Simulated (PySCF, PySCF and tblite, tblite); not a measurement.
**C₈H₁₁N: conformers and averaged spectra**

Aim: find the conformers of C₈H₁₁N (`CCc1ccccc1N`), weigh them, and average their properties.

Programs: PySCF 2.14.0 with density-fitted response routines of our own, and tblite 0.8.0. All values are computed, except where a source is named. Atoms count from 0 throughout.

## (1) The molecule as given

20 atoms, charge 0, multiplicity 1; geometry from: MMFF94s geometry.

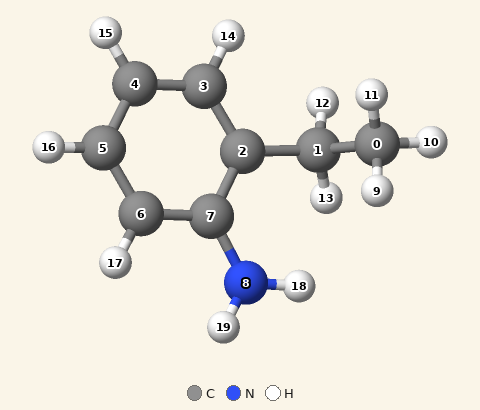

The starting geometry (carbon grey, nitrogen blue, hydrogen white), atoms numbered.

## (2) GFN2-xTB relaxation, conformer 1

Job settings and geometry (Å):

```
{"job": {"xc": "GFN2-xTB", "basis": "xTB", "kind": "relax"}, "charge": 0, "multiplicity": 1}
C     -2.443200    -0.344400     0.538000
C     -1.542800    -0.490000    -0.677700
C     -0.071900    -0.326800    -0.298500
C      0.677500    -1.471400    -0.044900
C      2.026100    -1.391100     0.309500
C      2.631200    -0.143800     0.374900
C      1.892100     1.013000     0.120700
C      0.534300     0.945700    -0.190200
N     -0.149100     2.114100    -0.466300
H     -2.364400     0.650600     0.994600
H     -3.498900    -0.484700     0.240500
H     -2.219100    -1.085700     1.311900
H     -1.697900    -1.484400    -1.102800
H     -1.814100     0.218200    -1.454000
H      0.213000    -2.453300    -0.095600
H      2.598000    -2.289600     0.512000
H      3.690700    -0.060900     0.634100
H      2.386600     1.969500     0.182500
H     -1.155700     2.116500    -0.587400
H      0.302300     3.009200    -0.304200
```

The run is started by

```console
OMP_NUM_THREADS=1 python ens_run.py task.json out
```

This one command runs the whole study; its stages follow in the order run.

The program printed:

```text
step      E/eV     max force
  0    -697.87498    0.859
  1    -697.90805    0.303
  2    -697.91747    0.264
  3    -697.92632    0.209
  4    -697.93001    0.152
  5    -697.93242    0.166
  6    -697.93524    0.173
  7    -697.93849    0.166
  8    -697.94103    0.135
  9    -697.94308    0.130
 10    -697.94542    0.129
 11    -697.94821    0.174
 12    -697.95064    0.122
 13    -697.95204    0.075
 14    -697.95267    0.061
 15    -697.95321    0.060
 16    -697.95379    0.047
 17    -697.95418    0.041
 18    -697.95442    0.036
 19    -697.95442    0.036
 20    -697.95454    0.028
 21    -697.95490    0.028
 22    -697.95500    0.027
 23    -697.95521    0.032
 24    -697.95539    0.035
 25    -697.95559    0.037
 26    -697.95576    0.035
 27    -697.95594    0.027
 28    -697.95616    0.038
 29    -697.95639    0.038
 30    -697.95658    0.033
 31    -697.95672    0.030
 32    -697.95684    0.023
 33    -697.95694    0.024
 34    -697.95699    0.016
 35    -697.95701    0.009
 36    -697.95702    0.009
 37    -697.95703    0.010
 38    -697.95704    0.010
 39    -697.95705    0.006
 40    -697.95706    0.006
 41    -697.95706    0.007
 42    -697.95707    0.006
 43    -697.95707    0.005
 44    -697.95708    0.005
 45    -697.95708    0.007
 46    -697.95709    0.009
 47    -697.95710    0.009
 48    -697.95710    0.007
 49    -697.95711    0.006
 50    -697.95712    0.006
 51    -697.95712    0.007
 52    -697.95713    0.008
 53    -697.95714    0.009
 54    -697.95716    0.010
 55    -697.95717    0.008
 56    -697.95718    0.007
 57    -697.95718    0.006
 58    -697.95719    0.007
 59    -697.95719    0.006
 60    -697.95720    0.004
 61    -697.95720    0.003
```

The energy fell by 0.082 eV, and the atoms moved 0.06 Å (root mean square).

**GFN2-xTB relaxation, conformer 2**

Job settings and geometry (Å):

```
{"job": {"xc": "GFN2-xTB", "basis": "xTB", "kind": "relax"}, "charge": 0, "multiplicity": 1}
C     -2.553500    -0.636400     0.775700
C     -1.637500     0.334400     0.037000
C     -0.144600    -0.011800     0.020400
C      0.347200    -1.168700     0.612900
C      1.710200    -1.476400     0.606700
C      2.594500    -0.609400    -0.026300
C      2.121700     0.554900    -0.632800
C      0.758800     0.863500    -0.628000
N      0.346600     2.042600    -1.222800
H     -3.597600    -0.269900     0.730200
H     -2.542500    -1.632200     0.322400
H     -2.296500    -0.727600     1.835800
H     -1.990200     0.409500    -0.979300
H     -1.743800     1.315100     0.511700
H     -0.315800    -1.867400     1.127600
H      2.073800    -2.380200     1.086500
H      3.663700    -0.827900    -0.034000
H      2.829000     1.217800    -1.105600
H     -0.639100     2.268400    -1.312400
H      1.010400     2.612400    -1.728700
```

The program printed:

```text
step      E/eV     max force
  0    -697.81611    0.825
  1    -697.84735    0.335
  2    -697.85741    0.284
  3    -697.86609    0.206
  4    -697.87049    0.167
  5    -697.87396    0.167
  6    -697.87774    0.201
  7    -697.88258    0.201
  8    -697.88698    0.174
  9    -697.89051    0.172
 10    -697.89399    0.180
 11    -697.89816    0.153
 12    -697.90215    0.134
 13    -697.90474    0.123
 14    -697.90594    0.064
 15    -697.90667    0.070
 16    -697.90739    0.064
 17    -697.90788    0.074
 18    -697.90820    0.048
 19    -697.90850    0.042
 20    -697.90897    0.048
 21    -697.90941    0.048
 22    -697.90982    0.046
 23    -697.91011    0.035
 24    -697.91011    0.035
 25    -697.91023    0.030
 26    -697.91046    0.027
 27    -697.91054    0.024
 28    -697.91067    0.020
 29    -697.91079    0.025
 30    -697.91092    0.027
 31    -697.91103    0.027
 32    -697.91114    0.024
 33    -697.91126    0.026
 34    -697.91141    0.034
 35    -697.91154    0.027
 36    -697.91163    0.025
 37    -697.91171    0.023
 38    -697.91179    0.023
 39    -697.91187    0.024
 40    -697.91194    0.016
 41    -697.91200    0.016
 42    -697.91205    0.016
 43    -697.91209    0.018
 44    -697.91213    0.014
 45    -697.91216    0.013
 46    -697.91218    0.011
 47    -697.91220    0.013
 48    -697.91221    0.012
 49    -697.91223    0.009
 50    -697.91224    0.009
 51    -697.91225    0.008
 52    -697.91226    0.008
 53    -697.91227    0.008
 54    -697.91228    0.008
 55    -697.91229    0.008
 56    -697.91230    0.009
 57    -697.91231    0.008
 58    -697.91233    0.010
 59    -697.91234    0.011
 60    -697.91235    0.010
 61    -697.91236    0.007
 62    -697.91237    0.008
 63    -697.91238    0.007
 64    -697.91239    0.009
 65    -697.91239    0.009
 66    -697.91240    0.006
 67    -697.91241    0.007
 68    -697.91241    0.005
 69    -697.91242    0.006
 70    -697.91242    0.007
 71    -697.91243    0.008
 72    -697.91244    0.008
 73    -697.91245    0.008
 74    -697.91245    0.008
 75    -697.91246    0.008
 76    -697.91247    0.007
 77    -697.91248    0.006
 78    -697.91248    0.006
 79    -697.91249    0.006
 80    -697.91249    0.006
 81    -697.91249    0.004
```

Relaxing gained 0.096 eV and moved the atoms by 0.07 Å on average (rms).

## (3) DFT optimisation, start 1: PBE0-D3(BJ)/def2-SVP

Job settings and geometry (Å):

```
{"job": {"kind": "geom", "xc": "PBE0", "basis": "def2-SVP", "d3": "d3bj", "grid": 1, "maxiter": 40}, "charge": 0, "multiplicity": 1}
C     -2.430105    -0.323961     0.536362
C     -1.529117    -0.486742    -0.690824
C     -0.075153    -0.339154    -0.326707
C      0.679324    -1.465057    -0.038468
C      2.013942    -1.376344     0.316932
C      2.614466    -0.131837     0.386856
C      1.879515     1.003862     0.112315
C      0.532692     0.922043    -0.240574
N     -0.153475     2.078787    -0.573449
H     -2.289000     0.648885     1.003659
H     -3.477434    -0.423881     0.258592
H     -2.193416    -1.085882     1.275640
H     -1.690638    -1.480350    -1.113335
H     -1.803200     0.243586    -1.455336
H      0.207791    -2.436245    -0.099375
H      2.579200    -2.270028     0.534489
H      3.655846    -0.043032     0.660109
H      2.345679     1.978225     0.169745
H     -1.152018     2.062321    -0.452253
H      0.279954     2.935482    -0.267415
```

The program printed:

```text
step      E/eV     max force
  0     -9947.25661   0.7323
  1     -9947.30785   0.1854
  2     -9947.30896   0.0569
  3     -9947.30943   0.0242
```

It took 69 s on 1 thread of Arm Neoverse V2, shared host; peak memory 0.76 GiB.

Gain 0.053 eV; displacement 0.06 Å root mean square.

## (4) DFT optimisation, start 2: PBE0-D3(BJ)/def2-SVP

Job settings and geometry (Å):

```
{"job": {"kind": "geom", "xc": "PBE0", "basis": "def2-SVP", "d3": "d3bj", "grid": 1, "maxiter": 40}, "charge": 0, "multiplicity": 1}
C     -2.530818    -0.622524     0.785019
C     -1.620178     0.351252     0.047843
C     -0.155166    -0.011880     0.030666
C      0.295984    -1.320522     0.057665
C      1.648402    -1.622865     0.058508
C      2.578610    -0.600932     0.032101
C      2.152145     0.712009    -0.004268
C      0.794682     1.023576    -0.007381
N      0.401416     2.353757     0.029042
H     -3.555406    -0.256227     0.757965
H     -2.510737    -1.605103     0.319081
H     -2.232485    -0.718807     1.826131
H     -1.974264     0.436544    -0.987233
H     -1.718762     1.340625     0.506435
H     -0.414655    -2.131282     0.081772
H      1.969624    -2.653475     0.082461
H      3.635812    -0.822467     0.034071
H      2.873609     1.517505    -0.028127
H     -0.496567     2.565535    -0.374690
H      1.120843     3.011235    -0.230029
```

The program printed:

```text
step      E/eV     max force
  0     -9947.20379   0.6334
  1     -9947.26777   0.1846
  2     -9947.27692   0.3687
  3     -9947.27657   0.1799
  4     -9947.29238   0.1686
  5     -9947.29609   0.2848
  6     -9947.30146   0.1730
  7     -9947.30276   0.1893
  8     -9947.29652   0.4815
  9     -9947.30560   0.0892
 10     -9947.30639   0.0676
 11     -9947.30647   0.0606
 12     -9947.30663   0.0332
 13     -9947.30669   0.0157
```

It took 3.9 min on 1 thread of Arm Neoverse V2, shared host; peak memory 0.75 GiB.

Relaxing gained 0.103 eV and moved the atoms by 0.30 Å on average (rms).

## (5) Shieldings, conformer 1: wB97X-D/pcSseg-1 in chloroform

Job settings and geometry (Å):

```
{"job": {"xc": "wB97X-D", "basis": "pcSseg-1", "solvent": "chloroform", "kind": "nmr", "pop": true}, "charge": 0, "multiplicity": 1}
C     -2.459754    -0.269046     0.515715
C     -1.524380    -0.502542    -0.671590
C     -0.066596    -0.364270    -0.321261
C      0.712739    -1.490366    -0.051274
C      2.058801    -1.394748     0.297186
C      2.643574    -0.132649     0.377741
C      1.890165     1.006462     0.117647
C      0.532983     0.913152    -0.230734
N     -0.185634     2.055648    -0.538604
H     -2.320340     0.729451     0.961190
H     -3.516524    -0.359668     0.220282
H     -2.263544    -1.001789     1.313065
H     -1.700090    -1.511706    -1.075153
H     -1.774914     0.194408    -1.490899
H      0.242015    -2.475453    -0.124059
H      2.643155    -2.294463     0.499794
H      3.697570    -0.029164     0.647163
H      2.354668     1.994681     0.181114
H     -1.186566     2.015308    -0.407731
H      0.217526     2.927432    -0.222631
```

The program printed:

```text
coarse grid: 16576 points
cycle   1  E = -365.9732444835  dE =  1.695e+00  |g| = 3.495e-01  |ddm| = 4.220e+00
cycle   2  E = -365.9987630969  dE = -2.552e-02  |g| = 2.306e-01  |ddm| = 6.321e-01
cycle   3  E = -366.0101790609  dE = -1.142e-02  |g| = 4.469e-02  |ddm| = 1.801e-01
cycle   4  E = -366.0106243774  dE = -4.453e-04  |g| = 2.074e-02  |ddm| = 7.072e-02
cycle   5  E = -366.0107322020  dE = -1.078e-04  |g| = 2.793e-03  |ddm| = 2.381e-02
cycle   6  E = -366.0107347754  dE = -2.573e-06  |g| = 1.116e-03  |ddm| = 5.052e-03
final grid: 159752 points
cycle   7  E = -366.0676016455  dE = -2.176e-04  |g| = 5.864e-03  |ddm| = 6.303e-02
cycle   8  E = -366.0676051347  dE = -3.489e-06  |g| = 5.333e-03  |ddm| = 1.074e-02
cycle   9  E = -366.0676106056  dE = -5.471e-06  |g| = 5.691e-04  |ddm| = 3.492e-03
cycle  10  E = -366.0676107223  dE = -1.167e-07  |g| = 2.971e-04  |ddm| = 1.491e-03
cycle  11  E = -366.0676107468  dE = -2.445e-08  |g| = 5.424e-05  |ddm| = 3.648e-04
cycle  12  E = -366.0676107491  dE = -2.342e-09  |g| = 3.232e-05  |ddm| = 1.739e-04
cycle  13  E = -366.0676107495  dE = -4.461e-10  |g| = 9.673e-06  |ddm| = 6.585e-05
converged SCF energy = -366.0676107495

GIAO shielding tensors (ppm)
atom      isotropic    diamagn.    paramagn.     s11        s22        s33       span
  0 C      168.433     247.114     -78.681    153.431    167.694    184.173     30.742
  1 C      157.510     245.310     -87.800    145.647    154.892    171.990     26.343
  2 C       52.439     261.268    -208.830    -27.496     16.429    168.383    195.879
  3 C       47.344     252.023    -204.679    -59.599     43.186    158.444    218.043
  4 C       62.102     255.095    -192.992    -43.806     55.349    174.764    218.570
  5 C       49.901     254.897    -204.996    -62.379     38.080    174.000    236.379
  6 C       66.142     254.327    -188.185    -24.275     61.610    161.091    185.366
  7 C       32.113     251.815    -219.703    -60.831      6.706    150.464    211.295
  8 N      195.208     321.217    -126.008    168.759    175.388    241.477     72.719
  9 H       30.275      31.031      -0.756     24.769     30.928     35.128     10.358
 10 H       30.146      27.707       2.438     26.142     26.489     37.806     11.664
 11 H       30.408      29.999       0.409     25.906     29.209     36.108     10.202
 12 H       29.002      30.912      -1.910     23.987     28.089     34.930     10.943
 13 H       28.904      31.407      -2.503     25.378     28.258     33.077      7.699
 14 H       24.096      32.721      -8.625     20.423     23.310     28.554      8.132
 15 H       24.539      30.108      -5.569     21.229     25.741     26.647      5.418
 16 H       24.096      29.152      -5.056     20.869     25.031     26.388      5.519
 17 H       24.592      31.159      -6.567     20.615     24.786     28.375      7.760
 18 H       27.861      34.269      -6.407     19.449     29.010     35.125     15.677
 19 H       27.834      31.720      -3.886     20.593     26.348     36.562     15.970
```

Run time: 52 s. Hardware: 1 thread of Arm Neoverse V2, shared host; peak memory 1.1 GiB.

In short: HOMO -7.59 eV, LUMO 1.69 eV; dipole 2.29 D.

## (6) Single-point energy, conformer 1: PBE0/def2-SVPD in chloroform

The job, as its differences from that of step 5:

```diff
@@ -1,2 +1,2 @@
-{"job": {"xc": "wB97X-D", "basis": "pcSseg-1", "solvent": "chloroform", "kind": "nmr", "pop": true}, "charge": 0, "multiplicity": 1}
+{"job": {"xc": "PBE0", "basis": "def2-SVPD", "solvent": "chloroform", "kind": "sp"}, "charge": 0, "multiplicity": 1}
 C     -2.459754    -0.269046     0.515715
```

The program printed:

```text
coarse grid: 16576 points
cycle   1  E = -365.4611119512  dE =  1.217e+00  |g| = 4.292e-01  |ddm| = 1.474e+01
cycle   2  E = -365.4606888338  dE =  4.231e-04  |g| = 4.482e-01  |ddm| = 3.913e+00
cycle   3  E = -365.5132599041  dE = -5.257e-02  |g| = 4.732e-02  |ddm| = 1.614e+00
cycle   4  E = -365.5134756498  dE = -2.157e-04  |g| = 3.719e-02  |ddm| = 2.302e-01
cycle   5  E = -365.5138543378  dE = -3.787e-04  |g| = 5.597e-03  |ddm| = 1.447e-01
cycle   6  E = -365.5138619057  dE = -7.568e-06  |g| = 2.016e-03  |ddm| = 2.335e-02
final grid: 159752 points
cycle   7  E = -365.5646018333  dE = -5.415e-05  |g| = 9.163e-03  |ddm| = 3.389e-01
cycle   8  E = -365.5645944654  dE =  7.368e-06  |g| = 1.082e-02  |ddm| = 8.116e-02
cycle   9  E = -365.5646230807  dE = -2.862e-05  |g| = 1.355e-03  |ddm| = 3.609e-02
cycle  10  E = -365.5646235627  dE = -4.820e-07  |g| = 3.049e-04  |ddm| = 4.785e-03
cycle  11  E = -365.5646235853  dE = -2.253e-08  |g| = 1.069e-04  |ddm| = 1.332e-03
cycle  12  E = -365.5646235880  dE = -2.702e-09  |g| = 3.294e-05  |ddm| = 5.724e-04
cycle  13  E = -365.5646235882  dE = -2.734e-10  |g| = 6.002e-06  |ddm| = 1.989e-04
converged SCF energy = -365.5646235882
```

It took 31 s on 1 thread of Arm Neoverse V2, shared host; peak memory 1.1 GiB.

Key values: HOMO -5.87 eV, LUMO -0.08 eV; dipole 2.29 D.

## (7) Shieldings, conformer 2: wB97X-D/pcSseg-1 in chloroform

Job settings and geometry (Å):

```
{"job": {"xc": "wB97X-D", "basis": "pcSseg-1", "solvent": "chloroform", "kind": "nmr", "pop": false}, "charge": 0, "multiplicity": 1}
C     -2.570773    -0.704706     0.581100
C     -1.593855     0.415095     0.271715
C     -0.141286     0.027892     0.168126
C      0.304637    -1.288732     0.283291
C      1.657561    -1.620246     0.202507
C      2.592190    -0.608594     0.001139
C      2.175069     0.712589    -0.123137
C      0.816093     1.049244    -0.043465
N      0.413939     2.372187    -0.114744
H     -3.597241    -0.314572     0.647990
H     -2.561470    -1.482381    -0.198182
H     -2.335264    -1.190192     1.541022
H     -1.902387     0.902692    -0.674168
H     -1.684792     1.203673     1.041139
H     -0.426091    -2.083632     0.445666
H      1.974747    -2.660619     0.298286
H      3.657185    -0.845019    -0.064333
H      2.910530     1.506259    -0.283255
H     -0.520643     2.540405    -0.463746
H      1.093938     3.014612    -0.499920
```

The program printed:

```text
coarse grid: 16576 points
cycle   1  E = -365.9756592182  dE =  1.712e+00  |g| = 3.548e-01  |ddm| = 4.266e+00
cycle   2  E = -366.0012347277  dE = -2.558e-02  |g| = 2.394e-01  |ddm| = 6.540e-01
cycle   3  E = -366.0135602986  dE = -1.233e-02  |g| = 4.601e-02  |ddm| = 1.934e-01
cycle   4  E = -366.0140296486  dE = -4.694e-04  |g| = 2.173e-02  |ddm| = 7.250e-02
cycle   5  E = -366.0141493366  dE = -1.197e-04  |g| = 2.631e-03  |ddm| = 2.544e-02
cycle   6  E = -366.0141518104  dE = -2.474e-06  |g| = 1.176e-03  |ddm| = 5.155e-03
final grid: 159752 points
cycle   7  E = -366.0673465703  dE = -2.521e-04  |g| = 5.362e-03  |ddm| = 6.903e-02
cycle   8  E = -366.0673501857  dE = -3.615e-06  |g| = 4.563e-03  |ddm| = 1.077e-02
cycle   9  E = -366.0673543170  dE = -4.131e-06  |g| = 6.873e-04  |ddm| = 3.484e-03
cycle  10  E = -366.0673544633  dE = -1.464e-07  |g| = 2.695e-04  |ddm| = 1.554e-03
cycle  11  E = -366.0673544838  dE = -2.047e-08  |g| = 5.412e-05  |ddm| = 3.554e-04
cycle  12  E = -366.0673544858  dE = -1.978e-09  |g| = 2.876e-05  |ddm| = 1.743e-04
cycle  13  E = -366.0673544861  dE = -3.555e-10  |g| = 9.160e-06  |ddm| = 6.009e-05
converged SCF energy = -366.0673544861

GIAO shielding tensors (ppm)
atom      isotropic    diamagn.    paramagn.     s11        s22        s33       span
  0 C      172.796     245.764     -72.968    167.974    169.732    180.680     12.706
  1 C      160.984     247.330     -86.346    154.947    158.400    169.605     14.658
  2 C       54.076     261.997    -207.921    -27.499     21.248    168.480    195.978
  3 C       52.657     252.618    -199.960    -57.935     39.194    176.712    234.647
  4 C       62.331     254.503    -192.172    -44.569     56.049    175.513    220.083
  5 C       50.733     255.368    -204.634    -62.065     39.785    174.480    236.545
  6 C       67.129     254.748    -187.618    -22.538     62.650    161.276    183.814
  7 C       31.992     251.745    -219.753    -62.007      7.583    150.401    212.409
  8 N      194.463     320.025    -125.562    166.908    185.576    230.904     63.995
  9 H       29.859      26.728       3.131     24.531     27.876     37.169     12.638
 10 H       29.894      30.059      -0.165     25.526     28.103     36.053     10.527
 11 H       30.001      29.653       0.348     25.772     28.046     36.185     10.413
 12 H       29.195      31.879      -2.684     23.073     30.057     34.455     11.383
 13 H       29.114      31.419      -2.305     22.985     30.329     34.028     11.042
 14 H       24.084      34.022      -9.938     19.406     22.934     29.912     10.506
 15 H       24.456      30.452      -5.996     20.891     25.627     26.849      5.958
 16 H       24.062      29.206      -5.145     20.698     25.066     26.420      5.722
 17 H       24.564      30.954      -6.390     20.416     24.963     28.315      7.899
 18 H       28.019      33.843      -5.824     19.740     29.077     35.238     15.498
 19 H       27.871      30.959      -3.088     20.429     26.340     36.845     16.416
```

Run time: 50 s. Hardware: 1 thread of Arm Neoverse V2, shared host; peak memory 1.2 GiB.

In short: HOMO -7.59 eV, LUMO 1.77 eV; dipole 2.34 D.

## (8) Single-point energy, conformer 2: PBE0/def2-SVPD in chloroform

The job, as its differences from that of step 7:

```diff
@@ -1,2 +1,2 @@
-{"job": {"xc": "wB97X-D", "basis": "pcSseg-1", "solvent": "chloroform", "kind": "nmr", "pop": false}, "charge": 0, "multiplicity": 1}
+{"job": {"xc": "PBE0", "basis": "def2-SVPD", "solvent": "chloroform", "kind": "sp"}, "charge": 0, "multiplicity": 1}
 C     -2.570773    -0.704706     0.581100
```

The program printed:

```text
coarse grid: 16576 points
cycle   1  E = -365.4615197060  dE =  1.231e+00  |g| = 4.327e-01  |ddm| = 1.647e+01
cycle   2  E = -365.4598232983  dE =  1.696e-03  |g| = 4.572e-01  |ddm| = 4.120e+00
cycle   3  E = -365.5143469886  dE = -5.452e-02  |g| = 5.317e-02  |ddm| = 1.722e+00
cycle   4  E = -365.5146834080  dE = -3.364e-04  |g| = 3.920e-02  |ddm| = 2.455e-01
cycle   5  E = -365.5151085069  dE = -4.251e-04  |g| = 4.971e-03  |ddm| = 1.486e-01
cycle   6  E = -365.5151140545  dE = -5.548e-06  |g| = 2.067e-03  |ddm| = 2.478e-02
final grid: 159752 points
cycle   7  E = -365.5650499537  dE = -6.116e-05  |g| = 9.389e-03  |ddm| = 5.001e-01
cycle   8  E = -365.5650431565  dE =  6.797e-06  |g| = 1.098e-02  |ddm| = 9.609e-02
cycle   9  E = -365.5650721612  dE = -2.900e-05  |g| = 1.265e-03  |ddm| = 4.192e-02
cycle  10  E = -365.5650725717  dE = -4.106e-07  |g| = 3.138e-04  |ddm| = 4.993e-03
cycle  11  E = -365.5650725952  dE = -2.351e-08  |g| = 1.150e-04  |ddm| = 1.493e-03
cycle  12  E = -365.5650725984  dE = -3.134e-09  |g| = 3.433e-05  |ddm| = 5.119e-04
cycle  13  E = -365.5650725987  dE = -2.996e-10  |g| = 6.436e-06  |ddm| = 1.890e-04
converged SCF energy = -365.5650725987
```

It took 33 s on 1 thread of Arm Neoverse V2, shared host; peak memory 1.1 GiB.

In short: HOMO -5.87 eV, LUMO 0.01 eV; dipole 2.38 D.

(Continued in part 2 of 2.)
